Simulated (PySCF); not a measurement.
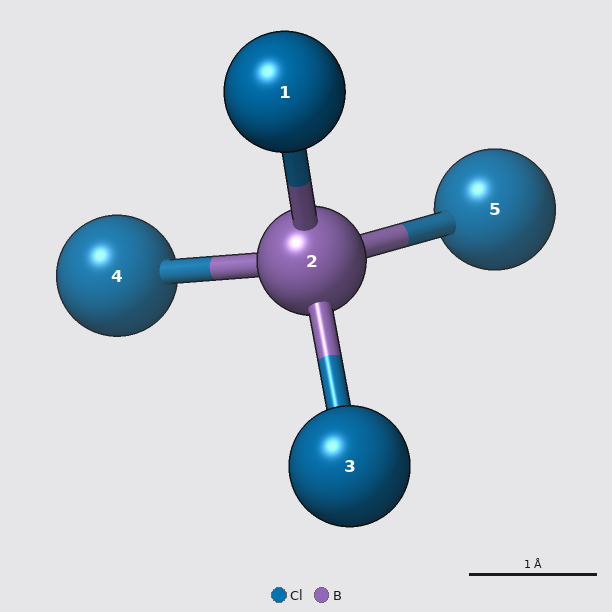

Charge −1, singlet. The computed structure is the end point of a PBE0-D3(BJ)/def2-SVP optimisation. No frequency run is at hand to confirm it as a minimum.

Estimate the angles Cl1–B2–Cl3.

```
     angle  degrees
Cl1–B2–Cl3    109.5
```

The PBE0-D3(BJ)/def2-SVP geometry optimisation behind this (5 atoms in its input) took 11 s on one thread of Arm Neoverse V2, with a peak memory of 0.35 GiB. The host was shared with other jobs.
